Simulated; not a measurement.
The calculation's input:

```
crystal:
  periodic: [false, false, false]
  atoms:
    - { symbol: Si, position_ang: [0.0, 0.0, 0.0] }
    - { symbol: "N", position_ang: [0.0, 0.0, 2.17] }
    - { symbol: H, position_ang: [-0.877, -0.2713, 2.7] }
    - { symbol: H, position_ang: [0.877, 0.2713, 2.7] }
    - { symbol: H, position_ang: [1.3768, 0.0, -0.4862] }
    - { symbol: H, position_ang: [-0.6877, 1.1914, -0.4862] }
    - { symbol: H, position_ang: [-0.6877, -1.1914, -0.4862] }
    - { symbol: O, position_ang: [1.0334, -1.5693, 0.6243] }
    - { symbol: Si, position_ang: [0.4633, -3.1494, 0.6523] }
    - { symbol: H, position_ang: [1.1755, -3.9422, -0.3456] }
    - { symbol: H, position_ang: [0.6835, -3.7235, 1.9765] }
    - { symbol: H, position_ang: [-0.9651, -3.1575, 0.3504] }
    - { symbol: H, position_ang: [0.6708, -1.0187, 1.7475] }
basis:
  gaussian: { orbitals: def2-mTZVP }
hamiltonian:
  xc: pbe
  dispersion: d4
relax:
  f_tol: 0.15
  max_steps: 25
  restrain:
    - { distance: [0, 7], at: 2.88, k: 30.0 }
    - { distance: [12, 1], at: 2.26, k: 30.0 }
    - { distance: [0, 1], at: 1.82, k: 30.0 }
    - { distance: [12, 7], at: 1.01, k: 30.0 }
output:
  orbitals: {}
```

Command:

```sh
dft run input.yaml --threads 4 --pin off --max-ram 5120MiB --backend cpu --events-out ev --progress --plain --runs-dir out
```

The fields are those of the run's last geometry, not of the input's.

Not at a stationary point (largest force 0.7 eV/Å).

The calculation used an electronic-structure code, RKS PBE-D4/def2-mTZVP.

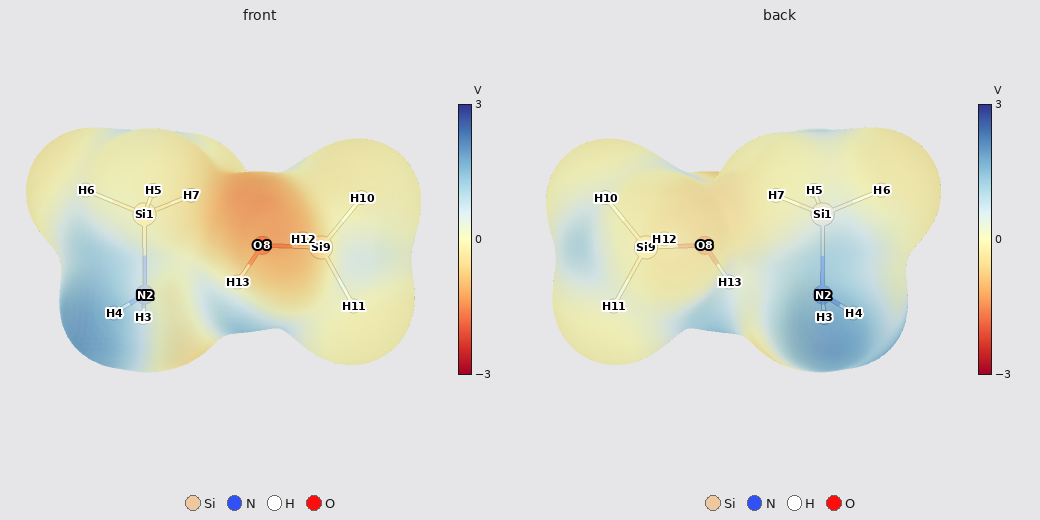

H₅NSi···H₄OSi. The molecular electrostatic potential painted on the density surface at 0.002 e/bohr³, seen from the front and from behind; red is negative and blue positive.

Which sites attract a positive test charge, and which a negative one?

A positive charge is drawn to the negative regions and a negative charge to the positive ones. The most negative region (about −1.4 V) lies over O8, the most positive (about +2.0 V) over H3 and H4. O8 is a likely acceptor of a hydrogen bond.

Run time: the PBE-D4/def2-mTZVP relaxation behind this (13 atoms in its input) took 14 s on 4 threads of Arm Neoverse V2, with a peak memory of 0.16 GiB. The host was shared, so the time is rough. The program was a development build.
